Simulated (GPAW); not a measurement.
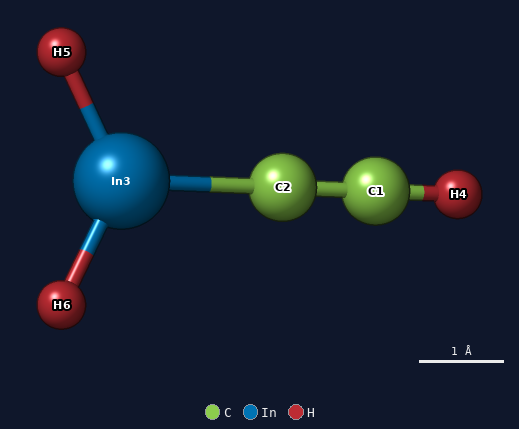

*The input geometry (ball-and-stick view, seen at a tilt; atoms are numbered from 1 in the order of the input). Sticks mark near contacts.*

Bond lengths as drawn: C–C 1.21 Å, C–H 1.07 Å, C–In 2.10 Å and H–In 1.71 Å.

# C2H3In: geometry relaxation (part 1 of 2)

System: C2H3In.
Method: BLYP/dzp, RKS, dispersion D3(0), scalar-relativistic datasets (GPAW 26.7.0).

The geometry comes from this level: PBE0-D4/def2-TZVP.

**Input (molecule_relax.py)**
```python
from ase import Atoms
from ase.calculators.mixing import SumCalculator
from ase.io import write
from ase.optimize import FIRE
from dftd3.ase import DFTD3
from gpaw import GPAW, setup_paths
from gpaw.atom.configurations import parameters
from gpaw.atom.generator import Generator
from gpaw.utilities.adjust_cell import adjust_cell

# Atomic positions
molecule = Atoms(['C', 'C', 'In', 'H', 'H', 'H'],
    positions=[[ -0.186600,  -1.928000,   0.015100],
               [ -0.070400,  -0.723400,   0.005900],
               [  0.131900,   1.363900,  -0.010600],
               [ -0.289000,  -2.989600,   0.023300],
               [  0.673500,   2.081500,  -1.468800],
               [ -0.259400,   2.195500,   1.435000]])
adjust_cell(molecule, 4.5, h=0.2)

# No datasets are shipped for this functional: make them
for symbol in ['C', 'H', 'In']:
    Generator(symbol, xcname='BLYP', scalarrel=True, nofiles=True, txt=None).run(**parameters[symbol])
setup_paths.insert(0, '.')

# GPAW settings
calculator = GPAW(mode='lcao',
                  basis='dzp',
                  h=0.2,
                  xc='BLYP',
                  maxiter=150,
                  txt='molecule.txt')
molecule.calc = SumCalculator([DFTD3(method='BLYP', damping='d3zero'), calculator])

opt = FIRE(molecule, trajectory='molecule.traj')
converged = opt.run(fmax=0.05, steps=60)
print('Converged:', converged)
print(f'Final energy: {molecule.get_potential_energy():.5f} eV')
print(f'r(H4-In2): {molecule.get_distance(4, 2):.4f} Ang')
print(f'r(In2-C1) = {molecule.get_distance(2, 1):.4f} Ang')
write('relaxed.xyz', molecule)
```

Command:
```bash
python molecule_relax.py > molecule_relax.log
```

**What the program printed**
```
Step     Time          Energy          fmax
FIRE:    0 00:00:00      -24.363177        2.393748
FIRE:    1 00:00:06      -24.372343        2.510620
FIRE:    2 00:00:11      -24.393893        1.142135
FIRE:    3 00:00:16      -24.399267        0.900766
FIRE:    4 00:00:19      -24.400240        0.783452
FIRE:    5 00:00:22      -24.401769        0.567038
FIRE:    6 00:00:25      -24.403258        0.371543
FIRE:    7 00:00:29      -24.404278        0.398876
FIRE:    8 00:00:33      -24.404860        0.407262
FIRE:    9 00:00:36      -24.405410        0.433257
FIRE:   10 00:00:39      -24.406281        0.487033
FIRE:   11 00:00:43      -24.407672        0.442849
FIRE:   12 00:00:47      -24.409314        0.286725
FIRE:   13 00:00:52      -24.410584        0.216824
FIRE:   14 00:00:57      -24.411295        0.460532
FIRE:   15 00:01:02      -24.412194        0.506195
FIRE:   16 00:01:07      -24.413598        0.294094
FIRE:   17 00:01:10      -24.414432        0.222365
FIRE:   18 00:01:14      -24.414558        0.327451
FIRE:   19 00:01:15      -24.414707        0.275318
FIRE:   20 00:01:17      -24.414924        0.188429
FIRE:   21 00:01:21      -24.415094        0.087809
FIRE:   22 00:01:25      -24.415145        0.077573
FIRE:   23 00:01:26      -24.415149        0.074448
FIRE:   24 00:01:28      -24.415156        0.070304
FIRE:   25 00:01:29      -24.415165        0.062913
FIRE:   26 00:01:32      -24.415177        0.062347
FIRE:   27 00:01:34      -24.415191        0.061511
FIRE:   28 00:01:36      -24.415206        0.060507
FIRE:   29 00:01:38      -24.415222        0.059497
FIRE:   30 00:01:41      -24.415240        0.058058
FIRE:   31 00:01:43      -24.415262        0.056276
FIRE:   32 00:01:44      -24.415286        0.053938
FIRE:   33 00:01:47      -24.415315        0.051413
FIRE:   34 00:01:48      -24.415349        0.048272
Converged: True
Final energy: -24.41535 eV
r(H4-In2): 1.7221 Ang
r(In2-C1) = 2.1171 Ang
```

**Trajectory as extended XYZ (Å, eV, eV/Å), 35 frames, from step=0 to step=34**
```
6
Properties=species:S:1:pos:R:3:forces:R:3 step=0 energy=-24.36318
C     4.8212    5.6691    6.0320   -0.1550  -1.6898   0.0107
C     4.9374    6.8736    6.0228    0.2434   2.3813  -0.0121
In    5.1396    8.9610    6.0063    0.0143   0.1210  -0.0028
H     4.7188    4.6075    6.0402   -0.0903  -0.9543   0.0134
H     5.6813    9.6785    4.5481    0.0522   0.0640  -0.1426
H     4.7484    9.7926    7.4519   -0.0423   0.0773   0.1488
6
Properties=species:S:1:pos:R:3:forces:R:3 step=1 energy=-24.37234
C     4.8196    5.6522    6.0321    0.2489   2.4981  -0.0240
C     4.9398    6.8975    6.0227   -0.1690  -1.7942   0.0114
In    5.1398    8.9622    6.0063    0.0474   0.4680  -0.0043
H     4.7178    4.5979    6.0403   -0.1242  -1.3107   0.0154
H     5.6818    9.6792    4.5467    0.0474   0.0653  -0.1261
H     4.7479    9.7933    7.4534   -0.0367   0.0768   0.1319
6
Properties=species:S:1:pos:R:3:forces:R:3 step=2 energy=-24.39389
C     4.8202    5.6584    6.0320    0.1192   1.1358  -0.0131
C     4.9394    6.8930    6.0227   -0.0702  -0.7640   0.0004
In    5.1399    8.9633    6.0063    0.0381   0.3790  -0.0033
H     4.7175    4.5946    6.0404   -0.0841  -0.8921   0.0115
H     5.6819    9.6794    4.5464    0.0479   0.0657  -0.1271
H     4.7478    9.7935    7.4537   -0.0369   0.0772   0.1328
6
Properties=species:S:1:pos:R:3:forces:R:3 step=3 energy=-24.39927
C     4.8211    5.6674    6.0320   -0.0771  -0.8974   0.0052
C     4.9388    6.8866    6.0227    0.0822   0.7965  -0.0138
In    5.1401    8.9655    6.0062    0.0241   0.2468  -0.0016
H     4.7170    4.5890    6.0404   -0.0278  -0.2929   0.0066
H     5.6821    9.6797    4.5457    0.0486   0.0665  -0.1285
H     4.7476    9.7939    7.4544   -0.0372   0.0781   0.1342
6
Properties=species:S:1:pos:R:3:forces:R:3 step=4 energy=-24.40024
C     4.8211    5.6669    6.0320   -0.0656  -0.7807   0.0044
C     4.9388    6.8871    6.0227    0.0714   0.6877  -0.0132
In    5.1401    8.9657    6.0062    0.0245   0.2517  -0.0016
H     4.7170    4.5888    6.0404   -0.0294  -0.3087   0.0068
H     5.6822    9.6797    4.5456    0.0485   0.0664  -0.1281
H     4.7476    9.7940    7.4545   -0.0371   0.0781   0.1338
6
Properties=species:S:1:pos:R:3:forces:R:3 step=5 energy=-24.40177
C     4.8210    5.6658    6.0320   -0.0444  -0.5653   0.0028
C     4.9389    6.8881    6.0227    0.0517   0.4885  -0.0118
In    5.1402    8.9660    6.0062    0.0252   0.2607  -0.0016
H     4.7170    4.5884    6.0405   -0.0322  -0.3367   0.0071
H     5.6822    9.6798    4.5455    0.0482   0.0664  -0.1272
H     4.7476    9.7941    7.4547   -0.0368   0.0779   0.1329
6
Properties=species:S:1:pos:R:3:forces:R:3 step=6 energy=-24.40326
C     4.8209    5.6644    6.0320   -0.0174  -0.2870   0.0007
C     4.9390    6.8893    6.0227    0.0265   0.2339  -0.0097
In    5.1402    8.9665    6.0062    0.0263   0.2736  -0.0016
H     4.7169    4.5878    6.0405   -0.0356  -0.3698   0.0074
H     5.6823    9.6799    4.5452    0.0478   0.0663  -0.1257
H     4.7475    9.7942    7.4549   -0.0362   0.0777   0.1314
6
Properties=species:S:1:pos:R:3:forces:R:3 step=7 energy=-24.40428
C     4.8208    5.6629    6.0320    0.0105   0.0029  -0.0019
C     4.9392    6.8906    6.0227   -0.0005  -0.0418  -0.0068
In    5.1403    8.9672    6.0062    0.0270   0.2849  -0.0015
H     4.7168    4.5869    6.0405   -0.0385  -0.3969   0.0078
H     5.6825    9.6801    4.5449    0.0473   0.0662  -0.1238
H     4.7474    9.7944    7.4553   -0.0356   0.0775   0.1296
6
Properties=species:S:1:pos:R:3:forces:R:3 step=8 energy=-24.40486
C     4.8207    5.6615    6.0320    0.0332   0.2410  -0.0045
C     4.9393    6.8918    6.0226   -0.0232  -0.2758  -0.0041
In    5.1404    8.9681    6.0062    0.0270   0.2891  -0.0013
H     4.7167    4.5857    6.0405   -0.0397  -0.4052   0.0080
H     5.6826    9.6804    4.5444    0.0466   0.0659  -0.1215
H     4.7473    9.7947    7.4557   -0.0348   0.0771   0.1274
6
Properties=species:S:1:pos:R:3:forces:R:3 step=9 energy=-24.40541
C     4.8206    5.6605    6.0320    0.0461   0.3778  -0.0061
C     4.9394    6.8925    6.0226   -0.0382  -0.4316  -0.0023
In    5.1405    8.9692    6.0062    0.0261   0.2861  -0.0010
H     4.7165    4.5842    6.0405   -0.0383  -0.3863   0.0080
H     5.6828    9.6806    4.5439    0.0459   0.0656  -0.1191
H     4.7471    9.7950    7.4563   -0.0339   0.0768   0.1251
6
Properties=species:S:1:pos:R:3:forces:R:3 step=10 energy=-24.40628
C     4.8206    5.6600    6.0320    0.0483   0.4026  -0.0066
C     4.9394    6.8928    6.0225   -0.0434  -0.4851  -0.0016
In    5.1406    8.9705    6.0062    0.0243   0.2738  -0.0005
H     4.7164    4.5824    6.0406   -0.0343  -0.3413   0.0078
H     5.6830    9.6809    4.5433    0.0451   0.0652  -0.1162
H     4.7470    9.7954    7.4569   -0.0330   0.0764   0.1225
6
Properties=species:S:1:pos:R:3:forces:R:3 step=11 energy=-24.40767
C     4.8207    5.6599    6.0320    0.0393   0.3127  -0.0058
C     4.9394    6.8925    6.0225   -0.0391  -0.4411  -0.0021
In    5.1408    8.9721    6.0062    0.0215   0.2530  -0.0001
H     4.7162    4.5804    6.0406   -0.0271  -0.2632   0.0072
H     5.6833    9.6813    4.5426    0.0442   0.0640  -0.1130
H     4.7468    9.7958    7.4576   -0.0320   0.0754   0.1197
6
Properties=species:S:1:pos:R:3:forces:R:3 step=12 energy=-24.40931
C     4.8208    5.6602    6.0319    0.0180   0.0931  -0.0039
C     4.9394    6.8917    6.0225   -0.0242  -0.2857  -0.0039
In    5.1409    8.9740    6.0062    0.0172   0.2180   0.0006
H     4.7159    4.5779    6.0407   -0.0172  -0.1569   0.0061
H     5.6836    9.6818    4.5418    0.0431   0.0630  -0.1089
H     4.7465    9.7964    7.4585   -0.0307   0.0748   0.1162
6
Properties=species:S:1:pos:R:3:forces:R:3 step=13 energy=-24.41058
C     4.8209    5.6608    6.0319   -0.0121  -0.2165  -0.0012
C     4.9393    6.8902    6.0224   -0.0015  -0.0525  -0.0066
In    5.1411    8.9763    6.0062    0.0107   0.1629   0.0018
H     4.7157    4.5752    6.0407   -0.0061  -0.0362   0.0049
H     5.6840    9.6824    4.5407    0.0416   0.0621  -0.1034
H     4.7462    9.7970    7.4596   -0.0290   0.0743   0.1112
6
Properties=species:S:1:pos:R:3:forces:R:3 step=14 energy=-24.41130
C     4.8210    5.6607    6.0319   -0.0359  -0.4591   0.0008
C     4.9392    6.8887    6.0224    0.0181   0.1455  -0.0086
In    5.1414    8.9791    6.0062    0.0043   0.1084   0.0029
H     4.7154    4.5724    6.0408    0.0027   0.0648   0.0041
H     5.6846    9.6831    4.5394    0.0392   0.0597  -0.0962
H     4.7458    9.7979    7.4610   -0.0267   0.0723   0.1046
6
Properties=species:S:1:pos:R:3:forces:R:3 step=15 energy=-24.41219
C     4.8210    5.6594    6.0319   -0.0412  -0.5045   0.0006
C     4.9391    6.8875    6.0223    0.0232   0.1930  -0.0088
In    5.1416    8.9821    6.0062   -0.0014   0.0598   0.0043
H     4.7151    4.5698    6.0409    0.0066   0.1136   0.0042
H     5.6852    9.6840    4.5378    0.0361   0.0566  -0.0871
H     4.7454    9.7990    7.4627   -0.0237   0.0691   0.0959
6
Properties=species:S:1:pos:R:3:forces:R:3 step=16 energy=-24.41360
C     4.8209    5.6567    6.0318   -0.0221  -0.2933  -0.0019
C     4.9391    6.8869    6.0222    0.0098   0.0509  -0.0073
In    5.1419    8.9853    6.0062   -0.0059   0.0207   0.0059
H     4.7148    4.5675    6.0410    0.0042   0.0958   0.0051
H     5.6859    9.6851    4.5360    0.0322   0.0528  -0.0762
H     4.7449    9.8003    7.4646   -0.0201   0.0643   0.0850
6
Properties=species:S:1:pos:R:3:forces:R:3 step=17 energy=-24.41443
C     4.8207    5.6528    6.0318    0.0148   0.1053  -0.0053
C     4.9392    6.8865    6.0220   -0.0163  -0.2217  -0.0045
In    5.1421    8.9885    6.0063   -0.0091  -0.0094   0.0076
H     4.7146    4.5656    6.0411   -0.0036   0.0199   0.0065
H     5.6867    9.6863    4.5339    0.0274   0.0479  -0.0627
H     4.7443    9.8018    7.4669   -0.0155   0.0568   0.0706
6
Properties=species:S:1:pos:R:3:forces:R:3 step=18 energy=-24.41456
C     4.8206    5.6495    6.0317    0.0351   0.3255  -0.0062
C     4.9391    6.8849    6.0219   -0.0245  -0.3183  -0.0020
In    5.1422    8.9917    6.0063   -0.0125  -0.0474   0.0088
H     4.7143    4.5639    6.0413   -0.0093  -0.0375   0.0078
H     5.6877    9.6879    4.5314    0.0215   0.0412  -0.0460
H     4.7436    9.8036    7.4696   -0.0103   0.0461   0.0523
```

Run time: the GPAW run behind this (6 atoms in its input) took 2 min of wall time on one thread of Intel Xeon 6975P-C (Granite Rapids). The host was shared, so the time is rough.
